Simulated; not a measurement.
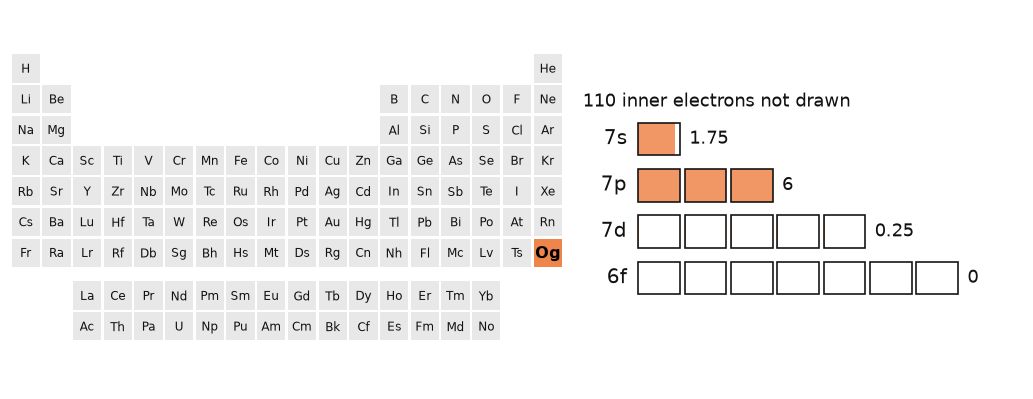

*Left, the place of oganesson in the periodic table; right, the outer shells as the input fills them: a box for each of the 2l + 1 orbitals, shaded by the share of the shell that is filled, with the electron count at the right.*

## Atomic calculation, with input and output: Og

- system: Og, configuration [Rn] 5f14 6d10 7s1.75 7p6 7d0.25 6f0.
- method: scalar-relativistic Kohn-Sham, PBE, spin-polarised, spherical densities, finite nucleus (a radial solver)

## Input file
```
Z 118
configuration [Rn] 5f14 6d10 7s1.75 7p6 7d0.25 6f0
relativity scalar-relativistic
functional pbe,pbe
spin polarised
nucleus finite rms 6.1352 fm
c 137.035999084
```

Energies in input and log are in hartree, lengths in bohr (the nuclear radius in fm).

## Output
```
1s      1   1.0000       -8183.88779500
2s      1   1.0000       -1713.58875267
2p      1   3.0000       -1232.57952145
3s      1   1.0000        -465.80829518
3p      1   3.0000        -338.47760523
3d      1   5.0000        -269.84971360
4s      1   1.0000        -137.27321321
4p      1   3.0000         -96.18538330
4d      1   5.0000         -70.15028152
4f      1   7.0000         -47.10061555
5s      1   1.0000         -38.04107174
5p      1   3.0000         -24.17279283
5d      1   5.0000         -14.48163468
5f      1   7.0000          -5.77556250
6s      1   1.0000          -8.23062320
6p      1   3.0000          -4.19708263
6d      1   5.0000          -1.40673207
7s      1   1.0000          -1.09524107
7p      1   3.0000          -0.32197036
7d      1   0.2500          -0.01127470
6f      1   0.0000          -0.03534107
1s      2   1.0000       -8183.88737682
2s      2   1.0000       -1713.58854171
2p      2   3.0000       -1232.57933919
3s      2   1.0000        -465.80809993
3p      2   3.0000        -338.47741602
3d      2   5.0000        -269.84952919
4s      2   1.0000        -137.27295931
4p      2   3.0000         -96.18509087
4d      2   5.0000         -70.14996438
4f      2   7.0000         -47.10031695
5s      2   1.0000         -38.04067884
5p      2   3.0000         -24.17235020
5d      2   5.0000         -14.48105475
5f      2   7.0000          -5.77488139
6s      2   1.0000          -8.22979747
6p      2   3.0000          -4.19556986
6d      2   5.0000          -1.40283089
7s      2   0.7500          -1.08888483
7p      2   3.0000          -0.31846093
7d      2   0.0000          -0.11843581
6f      2   0.0000          -0.03534107
Etot -54156.89089235948
Ekin 75573.93541421447
Encl -147794.36726205735
Eh 18819.703284460098
Exc -756.1623289767007
err 2.157896201931253e-05
it 170
```

## Outcome

- outcome: not converged
- total energy: −54156.8909 hartree
- kinetic energy: 75573.9354 hartree
- electron–nucleus energy: −147794.3673 hartree
- Hartree energy: 18819.7033 hartree
- exchange–correlation energy: −756.162329 hartree
- SCF iterations: 170
- hardware: 1 CPU thread, shared host
- wall time: 3.1 s

## What went wrong

The run did not meet its convergence test in 170 iterations, so its last values are not results.
